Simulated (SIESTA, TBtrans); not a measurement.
# Green-function transport: 1,5-naphthalenedithiolate between adatoms on two Au(111) faces, 3 x 3 cell

A study of how the conductance of 1,5-naphthalenedithiolate between adatoms on two Au(111) faces, 3 x 3 cell changes with the level of theory. The current runs along the third cell vector; the first and last atoms are layers of the leads.

Method: PBE, numerical atomic orbitals (DZP), PseudoDojo norm-conserving files converted to PSML; other levels are named step by step, in the first sound run; inputs show where later runs differ, in SIESTA 5.4.2 and TBtrans 5.4.2.

## Step 1: The starting structure

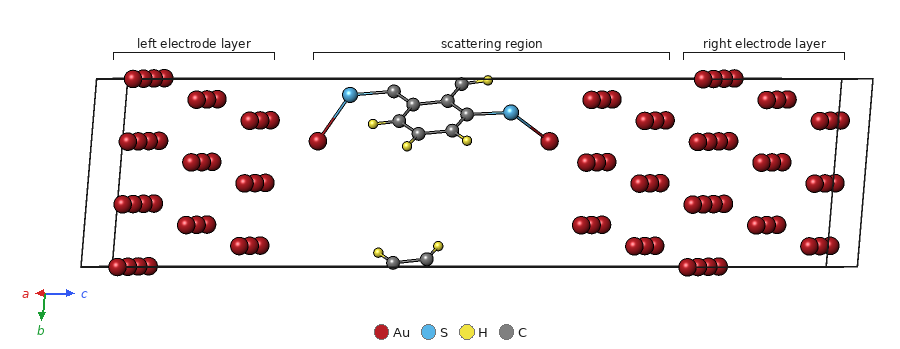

Start, viewed from the side, with the c axis across the page; gold red, sulfur blue, hydrogen yellow, carbon grey. Some periodic images of atoms are drawn too.

The cell holds 92 atoms: 74 Au, 2 S, 6 H and 10 C. Its edges and angles: a = 8.846 Å, b = 8.846 Å, c = 30.742 Å, α = 90.0°, β = 90.0°, γ = 60.0°. Regions: left electrode layer, 27 atoms (27 Au); scattering region, 38 atoms (20 Au, 2 S, 6 H and 10 C); right electrode layer, 27 atoms (27 Au). The structure's axis is c.

## Step 2: One principal layer of the lead

The half-infinite leads enter through self-energies, which come from the Hamiltonian of one bulk principal layer. This run also gives the lead's Fermi level, to which the junction is matched.

Input file ELEC.fdf:

```
SystemLabel ELEC
NumberOfAtoms 27
NumberOfSpecies 4
%block ChemicalSpeciesLabel
  1 79 Au
  2 16 S
  3 1 H
  4 6 C
%endblock ChemicalSpeciesLabel
LatticeConstant 1.0 Ang
%block LatticeVectors
  8.845906 0.000000 0.000000
  4.422953 7.660779 0.000000
  0.000000 0.000000 7.222652
%endblock LatticeVectors
AtomicCoordinatesFormat Ang
%block AtomicCoordinatesAndAtomicSpecies
  0.000000 0.000000 1.203775 1
  1.474318 2.553593 1.203775 1
  2.948635 5.107186 1.203775 1
  2.948635 0.000000 1.203775 1
  4.422953 2.553593 1.203775 1
  5.897271 5.107186 1.203775 1
  5.897271 0.000000 1.203775 1
  7.371588 2.553593 1.203775 1
  8.845906 5.107186 1.203775 1
  1.474318 0.851198 3.611326 1
  2.948635 3.404791 3.611326 1
  4.422953 5.958384 3.611326 1
  4.422953 0.851198 3.611326 1
  5.897271 3.404791 3.611326 1
  7.371588 5.958384 3.611326 1
  7.371588 0.851198 3.611326 1
  8.845906 3.404791 3.611326 1
  10.320223 5.958384 3.611326 1
  2.948635 1.702395 6.018877 1
  4.422953 4.255988 6.018877 1
  5.897271 6.809581 6.018877 1
  5.897271 1.702395 6.018877 1
  7.371588 4.255988 6.018877 1
  8.845906 6.809581 6.018877 1
  8.845906 1.702395 6.018877 1
  10.320223 4.255988 6.018877 1
  11.794541 6.809581 6.018877 1
%endblock AtomicCoordinatesAndAtomicSpecies
XC.Functional GGA
XC.Authors PBE
PAO.BasisSize DZP
PAO.EnergyShift 0.01 Ry
PAO.SplitNorm 0.15
Mesh.Cutoff 300 Ry
ElectronicTemperature 300 K
Spin non-polarized
MaxSCFIterations 200
SCF.MustConverge true
SCF.DM.Tolerance 0.0001
SCF.H.Tolerance 0.001 eV
SCF.Mixer.Method Pulay
SCF.Mixer.Weight 0.05
SCF.Mixer.History 10
WriteMullikenPop 1
%block kgrid.MonkhorstPack
  4 0 0 0.0
  0 4 0 0.0
  0 0 14 0.0
%endblock kgrid.MonkhorstPack
Diag.ParallelOverK true
TS.HS.Save true
TS.DE.Save true
```

The run is started by

```console
OMP_NUM_THREADS=1 mpirun -n 4 siesta ELEC.fdf > dzp.lead.out
```

Output:

```text
[set-up: chosen lines alone; mixer, timer, moment and ruler lines and repeats of a warning are left out throughout]
                           *  WELCOME TO SIESTA  *
reinit: Reading from file ELEC.fdf
reinit: System Label: ELEC
Semicore shell(s) with  8 electrons included in the valence for Au
%block PAO.Basis                 # Define Basis set
# WARNING: This information might be incomplete!
Au                    5                    # Species label, number of l-shells
 n=5   0   1                         # n, l, Nzeta
   2.437
   1.000
 n=6   0   2                         # n, l, Nzeta
   6.130      4.444
   1.000      1.000
 n=5   1   1                         # n, l, Nzeta
   2.867
   1.000
 n=6   1   1                         # n, l, Nzeta
   6.130
   1.000
 n=5   2   2                         # n, l, Nzeta
   4.668      3.122
   1.000      1.000
S                     2                    # Species label, number of l-shells
 n=3   0   2                         # n, l, Nzeta
   4.449      3.085
   1.000      1.000
 n=3   1   2 P   1                   # n, l, Nzeta, Polarization, NzetaPol
   5.501      3.851
   1.000      1.000
H                     1                    # Species label, number of l-shells
 n=1   0   2 P   1                   # n, l, Nzeta, Polarization, NzetaPol
   5.233      3.529
   1.000      1.000
C                     2                    # Species label, number of l-shells
 n=2   0   2                         # n, l, Nzeta
   4.484      3.048
   1.000      1.000
 n=2   1   2 P   1                   # n, l, Nzeta, Polarization, NzetaPol
   5.436      3.692
   1.000      1.000
%endblock PAO.Basis
siesta: System type = bulk
initatomlists: Number of atoms, orbitals, and projectors:     27   513   675
redata: Spin configuration                          = none
redata: Mesh Cutoff                                 =   300.0000 Ry
redata: Max. number of SCF Iter                     =      200
Total number of electrons:   513.000000
siesta: k-grid: Number of k-points = 124
Attempting to read DM from file... Failed...
InitMesh: MESH = 80 x 80 x 80 = 512000
InitMesh: Mesh cutoff (required, used) =   300.000   301.395 Ry
[...]
iscf     Eharris(eV)        E_KS(eV)     FreeEng(eV)     dDmax    Ef(eV) dHmax(eV)
   scf:    1  -108627.005085  -108759.407909  -108759.448964  1.796324  0.653290 11.994354
   scf:    2  -108798.777836  -108779.452378  -108779.488144  0.102115  0.378191 10.612743
   scf:    3  -108880.735139  -108849.945371  -108849.964465  0.660068 -1.448376  0.142286
   scf:    4  -108849.634711  -108849.823436  -108849.842462  0.023311 -1.532359  0.323848
   scf:    5  -108850.010333  -108849.955960  -108849.975327  0.023031 -1.576852  0.017772
   scf:    6  -108849.952146  -108849.954260  -108849.973635  0.001947 -1.564589  0.047842
   scf:    7  -108849.957882  -108849.956253  -108849.975537  0.001714 -1.565677  0.022636
   scf:    8  -108849.956871  -108849.956821  -108849.976017  0.002045 -1.568206  0.010495
mix: Pulay -- inversion failed, > SVD [rank/size] 3 / 7
   scf:    9  -108849.956893  -108849.956868  -108849.976076  0.000442 -1.566187  0.001778
   scf:   10  -108849.956864  -108849.956866  -108849.976079  0.000090 -1.566223  0.000473
SCF Convergence by DM+H criterion
max |DM_out - DM_in|         :     0.0000899296
max |H_out - H_in|      (eV) :     0.0004730189
SCF cycle converged after 10 iterations
[...]
siesta: E_KS(eV) =          -108849.9569
[...]
Max    0.017453    constrained
[...]
siesta: Final energy (eV):
siesta:  Band Struct. =  -16898.982549
siesta:       Kinetic =   31191.780470
siesta:       Hartree =   19979.681488
siesta:         Edftu =       0.000000
siesta:       Eso     =       0.000000
siesta:    Ext. field =       0.000000
siesta:         Exch. =  -18010.371969
siesta:         Corr. =   -1113.691169
siesta:     Bulk bias =       0.000000
siesta:   Exch.-corr. =  -19124.063138
siesta:  Ion-electron =  -74327.798215
siesta:       Ion-ion =  -66569.557471
siesta:       Ekinion =       0.000000
siesta: D3 dispersion =       0.000000
siesta:         Total = -108849.956866
siesta:         Fermi =      -1.566223
[...]
WARNING: BASIS_ENTHALPY and BASIS_HARRIS_ENTHALPY files are deprecated. They will be removed in future releases.
[...]
Mulliken Atomic Populations:
Atom #   charge [q] valence [e]  Species
     1    -0.000243   19.000243  Au
     2     0.000006   18.999994  Au
     3     0.000006   18.999994  Au
     4     0.000006   18.999994  Au
     5     0.000020   18.999980  Au
     6     0.000006   18.999994  Au
     7     0.000006   18.999994  Au
     8     0.000006   18.999994  Au
     9    -0.000070   19.000070  Au
    10     0.000094   18.999906  Au
    11     0.000011   18.999989  Au
    12     0.000094   18.999906  Au
    13     0.000011   18.999989  Au
    14     0.000011   18.999989  Au
    15     0.000065   18.999935  Au
    16     0.000094   18.999906  Au
    17     0.000065   18.999935  Au
    18     0.000065   18.999935  Au
    19    -0.000007   19.000007  Au
    20    -0.000007   19.000007  Au
    21    -0.000100   19.000100  Au
    22    -0.000007   19.000007  Au
    23     0.000023   18.999977  Au
    24     0.000023   18.999977  Au
    25    -0.000100   19.000100  Au
    26     0.000022   18.999978  Au
    27    -0.000100   19.000100  Au
--------------------
 Total     0.000000
[...]
Job completed
Job completed
```

Wall time 3.1 min (4 MPI ranks of Arm Neoverse V1, shared host); peak memory 1.1 GiB.

This step gave:

```yaml
free_energy: -108849.9761 eV
fermi_energy: -1.566 eV
orbitals: 513
largest_coupling_past_the_next_principal_layer: 0 eV
```

SIESTA lists orbital radii in bohr. The longest on the lead's atoms, 6.13 bohr, is 3.24 Å, so two such orbitals overlap up to 6.49 Å; the nearest atoms of layers two apart are 9.78 Å apart. The projectors of the pseudopotentials let the Hamiltonian reach a little farther than the overlap.

The open system couples each principal layer to its neighbours alone. The stored Hamiltonian has no element past the next layer.

## Step 3: The junction at zero bias, case PBE, DZP

This step: PBE, numerical atomic orbitals (DZP), PseudoDojo norm-conserving files converted to PSML; periodic run of the junction (SIESTA 5.4.2).

The junction runs as a periodic cell, and its Hamiltonian is saved for the transmission.

Input file DEV.fdf:

```
SystemLabel DEV
NumberOfAtoms 92
NumberOfSpecies 4
%block ChemicalSpeciesLabel
  1 79 Au
  2 16 S
  3 1 H
  4 6 C
%endblock ChemicalSpeciesLabel
LatticeConstant 1.0 Ang
%block LatticeVectors
  8.845906 0.000000 0.000000
  4.422953 7.660779 0.000000
  0.000000 0.000000 30.741782
%endblock LatticeVectors
AtomicCoordinatesFormat Ang
%block AtomicCoordinatesAndAtomicSpecies
  0.000000 0.000000 1.203775 1
  1.474318 2.553593 1.203775 1
  2.948635 5.107186 1.203775 1
  2.948635 0.000000 1.203775 1
  4.422953 2.553593 1.203775 1
  5.897271 5.107186 1.203775 1
  5.897271 0.000000 1.203775 1
  7.371588 2.553593 1.203775 1
  8.845906 5.107186 1.203775 1
  1.474318 0.851198 3.611326 1
  2.948635 3.404791 3.611326 1
  4.422953 5.958384 3.611326 1
  4.422953 0.851198 3.611326 1
  5.897271 3.404791 3.611326 1
  7.371588 5.958384 3.611326 1
  7.371588 0.851198 3.611326 1
  8.845906 3.404791 3.611326 1
  10.320223 5.958384 3.611326 1
  2.948635 1.702395 6.018877 1
  4.422953 4.255988 6.018877 1
  5.897271 6.809581 6.018877 1
  5.897271 1.702395 6.018877 1
  7.371588 4.255988 6.018877 1
  8.845906 6.809581 6.018877 1
  8.845906 1.702395 6.018877 1
  10.320223 4.255988 6.018877 1
  11.794541 6.809581 6.018877 1
  4.422953 2.553593 8.185672 1
  4.698878 0.662696 9.553413 2
  6.883928 1.842169 10.814677 3
[... 56 atom lines left out ...]
  5.897271 1.702395 29.538007 1
  7.371588 4.255988 29.538007 1
  8.845906 6.809581 29.538007 1
  8.845906 1.702395 29.538007 1
  10.320223 4.255988 29.538007 1
  11.794541 6.809581 29.538007 1
%endblock AtomicCoordinatesAndAtomicSpecies
XC.Functional GGA
XC.Authors PBE
PAO.BasisSize DZP
PAO.EnergyShift 0.01 Ry
PAO.SplitNorm 0.15
Mesh.Cutoff 300 Ry
ElectronicTemperature 300 K
Spin non-polarized
MaxSCFIterations 200
SCF.MustConverge true
SCF.DM.Tolerance 0.0001
SCF.H.Tolerance 0.001 eV
SCF.Mixer.Method Pulay
SCF.Mixer.Weight 0.05
SCF.Mixer.History 10
WriteMullikenPop 1
%block kgrid.MonkhorstPack
  4 0 0 0.0
  0 4 0 0.0
  0 0 2 0.0
%endblock kgrid.MonkhorstPack
%block TS.Elecs
  Left
  Right
%endblock TS.Elecs
%block TS.Elec.Left
  HS ELEC.TSHS
  chemical-potential Left
  semi-inf-direction -A3
  electrode-position 1
  bulk false
  Eta 0.0001 eV
  Out-of-core true
  tbt.Out-of-core false
%endblock TS.Elec.Left
%block TS.Elec.Right
  HS ELEC.TSHS
  chemical-potential Right
  semi-inf-direction +A3
  electrode-position end -1
  bulk false
  Eta 0.0001 eV
  Out-of-core true
  tbt.Out-of-core false
%endblock TS.Elec.Right
%block TS.ChemPots
  Left
  Right
%endblock TS.ChemPots
%block TS.ChemPot.Left
  mu V/2
  contour.eq
    begin
      C-Left
      T-Left
    end
%endblock TS.ChemPot.Left
%block TS.Contour.C-Left
  part circle
  from -130.0 eV + V/2 to -10 kT + V/2
  points 40
  method g-legendre
%endblock TS.Contour.C-Left
%block TS.Contour.T-Left
  part tail
  from prev to inf
  points 10
  method g-fermi
%endblock TS.Contour.T-Left
%block TS.ChemPot.Right
  mu -V/2
  contour.eq
    begin
      C-Right
      T-Right
    end
%endblock TS.ChemPot.Right
%block TS.Contour.C-Right
  part circle
  from -130.0 eV - V/2 to -10 kT - V/2
  points 40
  method g-legendre
%endblock TS.Contour.C-Right
%block TS.Contour.T-Right
  part tail
  from prev to inf
  points 10
  method g-fermi
%endblock TS.Contour.T-Right
TS.Elecs.Neglect.Principal true
TS.Contours.Eq.Pole 2.5 eV
%block TS.Contours.nEq
  neq
%endblock TS.Contours.nEq
%block TS.Contour.nEq.neq
  part line
  from -|V|/2 - 5 kT to |V|/2 + 5 kT
  delta 0.02 eV
  method mid-rule
%endblock TS.Contour.nEq.neq
SaveElectrostaticPotential true
DM.UseSaveDM true
SolutionMethod diagon
TS.HS.Save true
```

The run is started by

```console
OMP_NUM_THREADS=1 mpirun -n 4 siesta DEV.fdf > dzp.scf0.out
```

Output:

```text
[set-up: chosen lines alone; mixer, timer, moment and ruler lines and repeats of a warning are left out throughout]
                           *  WELCOME TO SIESTA  *
reinit: Reading from file DEV.fdf
reinit: System Label: DEV
Semicore shell(s) with  8 electrons included in the valence for Au
# WARNING: This information might be incomplete!
siesta: System type = bulk
initatomlists: Number of atoms, orbitals, and projectors:     92  1592  1996
redata: Spin configuration                          = none
redata: Mesh Cutoff                                 =   300.0000 Ry
redata: Max. number of SCF Iter                     =      200
Total number of electrons:  1464.000000
siesta: k-grid: Number of k-points = 23
Attempting to read DM from file... Failed...
InitMesh: MESH = 80 x 80 x 324 = 2073600
InitMesh: Mesh cutoff (required, used) =   300.000   301.395 Ry
[...]
iscf     Eharris(eV)        E_KS(eV)     FreeEng(eV)     dDmax    Ef(eV) dHmax(eV)
   scf:    1  -296755.371395  -299315.345247  -299315.402794  1.918210  0.024978116.256583
   scf:    2  -287298.916736  -296860.360420  -296860.452039  1.885321 -0.924660194.362461
   scf:    3  -298878.361183  -300316.590299  -300316.678149  1.642082 -0.890682 46.314179
   scf:    4  -300611.502474  -300489.939163  -300490.041197  0.242193 -1.394354 22.541200
   scf:    5  -300638.929700  -300577.972074  -300578.088218  0.247931 -2.014102  7.336127
   scf:    6  -300210.303720  -300491.443143  -300491.507579  1.482519 -2.775102 41.755949
   scf:    7  -300443.821379  -300468.050067  -300468.114254  0.068314 -2.811784 44.826206
   scf:    8  -300663.063819  -300644.205511  -300644.281505  1.382078 -2.723832  3.078060
   scf:    9  -300642.013804  -300644.467535  -300644.533067  0.103075 -2.699033  3.974025
   scf:   10  -300645.816650  -300645.776511  -300645.847767  0.073334 -2.766995  1.078663
   scf:   11  -300641.737565  -300644.598730  -300644.671998  0.100013 -2.762851  4.097190
   scf:   12  -300646.240630  -300645.525949  -300645.598487  0.032627 -2.749315  2.837276
   scf:   13  -300646.211568  -300646.186072  -300646.254433  0.074299 -2.738848  0.289995
   scf:   14  -300646.190960  -300646.193186  -300646.261984  0.006411 -2.744925  0.301050
   scf:   15  -300646.002459  -300646.147358  -300646.214581  0.023413 -2.739625  0.853831
   scf:   16  -300646.175949  -300646.163002  -300646.230951  0.005234 -2.742383  0.778496
   scf:   17  -300646.162537  -300646.205873  -300646.275971  0.025605 -2.749531  0.272697
   scf:   18  -300646.211763  -300646.212599  -300646.282126  0.007146 -2.747835  0.054710
   scf:   19  -300646.202524  -300646.209062  -300646.278341  0.004247 -2.747972  0.224913
   scf:   20  -300646.214899  -300646.213357  -300646.283249  0.006138 -2.751191  0.054881
   scf:   21  -300646.209986  -300646.212522  -300646.282730  0.003991 -2.752619  0.101612
   scf:   22  -300646.213811  -300646.213325  -300646.283434  0.001531 -2.752595  0.039765
   scf:   23  -300646.213539  -300646.213480  -300646.283565  0.000761 -2.753345  0.004974
   scf:   24  -300646.213484  -300646.213483  -300646.283573  0.000169 -2.753957  0.005704
   scf:   25  -300646.213433  -300646.213463  -300646.283580  0.000300 -2.755001  0.007671
   scf:   26  -300646.213492  -300646.213492  -300646.283577  0.000544 -2.755430  0.011640
   scf:   27  -300646.213456  -300646.213480  -300646.283589  0.000286 -2.755537  0.001480
   scf:   28  -300646.213480  -300646.213480  -300646.283589  0.000037 -2.755595  0.000931
SCF Convergence by DM+H criterion
max |DM_out - DM_in|         :     0.0000366455
max |H_out - H_in|      (eV) :     0.0009305671
SCF cycle converged after 28 iterations
[...]
siesta: E_KS(eV) =          -300646.2135
[...]
Max    1.813724    constrained
[...]
[... cut ...]
[...]
siesta: Final energy (eV):
siesta:  Band Struct. =  -48399.231848
siesta:       Kinetic =   86926.137513
siesta:       Hartree =  767470.734283
siesta:         Edftu =       0.000000
siesta:       Eso     =       0.000000
siesta:    Ext. field =       0.000000
siesta:         Exch. =  -50102.207368
siesta:         Corr. =   -3113.968130
siesta:     Bulk bias =       0.000000
siesta:   Exch.-corr. =  -53216.175499
siesta:  Ion-electron =-1631797.734860
siesta:       Ion-ion =  529970.825083
siesta:       Ekinion =       0.000000
siesta: D3 dispersion =       0.000000
siesta:         Total = -300646.213480
siesta:         Fermi =      -2.755595
[...]
WARNING: BASIS_ENTHALPY and BASIS_HARRIS_ENTHALPY files are deprecated. They will be removed in future releases.
[...]
dhscf: Vacuum level (max, mean) =    1.994995    1.798587 eV
[...]
Job completed
Job completed
```

Wall time 54 min (4 MPI ranks); peak memory 1.8 GiB.

Numbers from this step:

```
free energy  : -300646.2836 eV
Fermi energy : -2.756 eV
orbitals     : 1592
```

This run is periodic; the leads' self-energies come in only at the next step. The largest force on an atom between the electrode layers is 2.0 eV/Å, so this geometry lies well off its minimum at this level.

(Continued in part 2 of 2.)

[Logs are printed without paths, hosts, clocks, repeated set-up lines and the standing remarks that a program may print on its own settings, such as how far it seeks lower states.]

[Hosts, paths, dates, database ids (printed as entryN), source tags and the programs' standing remarks are cut or masked in the printed files.]

[The hand estimate by Mott's formula is printed only where it lies within 25 % of the full integral.]
